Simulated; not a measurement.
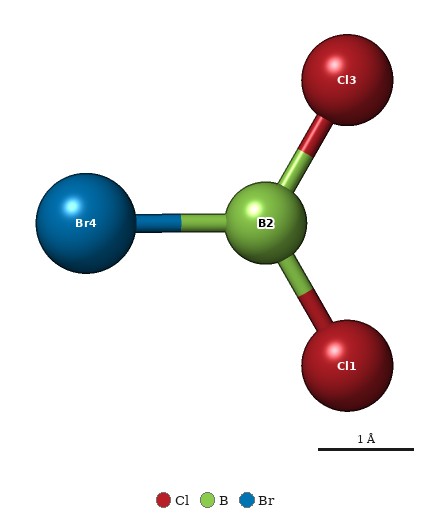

Figure 1. The structure as given in the input (ball-and-stick view, seen on its broad side; atoms are numbered from 1 in the order of the input). Bond lengths as drawn: B–Br 1.90 Å and B–Cl 1.73 Å.

# BBrCl2: one change and its effect

System: BBrCl2.
Method of run A: RKS wB97M-V/def2-SVP.

The geometry comes from this level: PBE0-D4/def2-TZVP. Text and figures count atoms from 1; the logs count them from 0 in places.

**The input, run A**
```yaml
crystal:
  periodic: [false, false, false]
  atoms:
    - {symbol: Cl, position_ang: [0.582081, 0.666012, 1.510832]}
    - {symbol: B, position_ang: [0.037173, -0.038137, 0.022069]}
    - {symbol: Cl, position_ang: [0.444343, -1.679190, -0.365643]}
    - {symbol: Br, position_ang: [-1.008097, 0.991114, -1.187559]}
basis:
  gaussian: {orbitals: def2-SVP}
hamiltonian: {xc: {name: wB97M-V}}
output: {orbitals: {seedname: orbitals}}
```

Hardware: 2 CPU threads, shared host.

**Output (run A)**
```
Functional definition: wB97M-V
  parameter omega = 0.3/bohr
  parameter cx = 0.15
  parameter cx01 = 1.007
  parameter cx10 = 0.259
  parameter css00 = 0.443
  parameter css04 = -1.437
  parameter css10 = -4.535
  parameter css20 = -3.390
  parameter css43 = 4.278
  parameter cos00 = 1.000
  parameter cos10 = 1.358
  parameter cos20 = 2.924
  parameter cos21 = -8.812
  parameter cos60 = -1.390
  parameter cos61 = 9.142
  parameter b = 6.0
  parameter c = 0.01
  gx(w, u) = 1 - cx + cx01*u + cx10*w
  gss(w, u) = css00 + css04*u^4 + css10*w + css20*w^2 + css43*w^4*u^3
  gos(w, u) = cos00 + cos10*w + (cos20 + cos21*u)*w^2 + (cos60 + cos61*u)*w^6
  exchange = spin_sum(e_x_unif_sr(omega)*gx(b97_w, b97_u_x)) + cx*exact_x_sr(omega) + exact_x_lr(omega)
  correlation = spin_sum(e_c_pw_mod_same_spin*gss(b97_w, b97_u_same))
      + integral(e_c_pw_mod_opposite_spin*gos(b97_w_opposite, b97_u_opposite)) + vv10(b, c)
771 factors; integrals over basis functions are off by at most 8.9e-4 eV
162 factors; integrals over basis functions are off by at most 6.8e-6 eV
mean field evaluation 1: about -95748.3271 eV, gradient 1.6e1 eV
mean field evaluation 2: about -95748.6040 eV, gradient 1.5e1 eV
mean field evaluation 4: about -95749.1873 eV, gradient 4.9e-1 eV
mean field evaluation 8: about -95749.2407 eV, gradient 6.6e-3 eV
mean field evaluation 16: about -95749.2407 eV, gradient 2.1e-5 eV
mean field -95749.24072553 eV, -3518.7196954970 hartree, gradient 2.1e-5 eV, S^2 0.000000; 0 other end points of the search recorded, 0 dependent functions left out
reference -95749.24075255 eV, -3518.7196964900 hartree; 37, 37 occupied and 45, 45 virtual orbitals, 771 factors
Total energy: -95749.24075255 eV, -3518.7196964900 hartree
```

The input of run B differs as follows (lines with − go, lines with + come):
```diff
-  gaussian: {orbitals: def2-SVP}
+  gaussian: {orbitals: "def2-QZVPP.json"}
```

How does run B compare with run A?

The total energy of run B is 452.7 kcal/mol lower, which measures the change of settings and not a stability. The HOMO goes from −10.70 to −10.90 eV. The LUMO goes from 0.59 to 0.20 eV. The basis functions go from 82 to 286.

**Output (run B)**
```
Functional definition: wB97M-V
  parameter omega = 0.3/bohr
  parameter cx = 0.15
  parameter cx01 = 1.007
  parameter cx10 = 0.259
  parameter css00 = 0.443
  parameter css04 = -1.437
  parameter css10 = -4.535
  parameter css20 = -3.390
  parameter css43 = 4.278
  parameter cos00 = 1.000
  parameter cos10 = 1.358
  parameter cos20 = 2.924
  parameter cos21 = -8.812
  parameter cos60 = -1.390
  parameter cos61 = 9.142
  parameter b = 6.0
  parameter c = 0.01
  gx(w, u) = 1 - cx + cx01*u + cx10*w
  gss(w, u) = css00 + css04*u^4 + css10*w + css20*w^2 + css43*w^4*u^3
  gos(w, u) = cos00 + cos10*w + (cos20 + cos21*u)*w^2 + (cos60 + cos61*u)*w^6
  exchange = spin_sum(e_x_unif_sr(omega)*gx(b97_w, b97_u_x)) + cx*exact_x_sr(omega) + exact_x_lr(omega)
  correlation = spin_sum(e_c_pw_mod_same_spin*gss(b97_w, b97_u_same))
      + integral(e_c_pw_mod_opposite_spin*gos(b97_w_opposite, b97_u_opposite)) + vv10(b, c)
1413 factors; their error is unknown
194 factors; integrals over basis functions are off by at most 3.6e-5 eV
mean field evaluation 1: about -95768.0631 eV, gradient 1.5e1 eV
mean field evaluation 2: about -95768.4105 eV, gradient 1.3e1 eV
mean field evaluation 4: about -95768.7508 eV, gradient 8.2e-1 eV
mean field evaluation 8: about -95768.8728 eV, gradient 2.6e-1 eV
mean field evaluation 16: about -95768.8729 eV, gradient 7.8e-6 eV
mean field -95768.87286915 eV, -3519.4411634676 hartree, gradient 7.8e-6 eV, S^2 0.000000; 0 other end points of the search recorded, 0 dependent functions left out
reference -95768.87291157 eV, -3519.4411650267 hartree; 37, 37 occupied and 249, 249 virtual orbitals, 1413 factors
Total energy: -95768.87291157 eV, -3519.4411650267 hartree
```

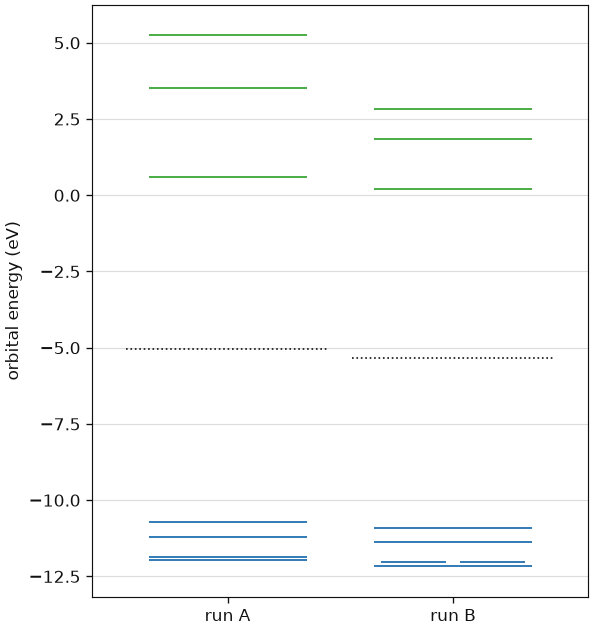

Figure 2. The five highest filled and three lowest empty orbital energies of the two runs; the dotted lines part filled from empty levels. The HOMO–LUMO gap is 11.30 eV in run A and 11.10 eV in run B.

**The two runs side by side**

| quantity | run A | run B |
| --- | --- | --- |
| outcome | converged | converged |
| total energy (hartree) | −3518.719696 | −3519.441165 |
| HOMO (eV) | −10.70 | −10.90 |
| LUMO (eV) | 0.59 | 0.20 |
| basis functions | 82 | 286 |
| wall time (shared host) | 3.6 s | 16 s |
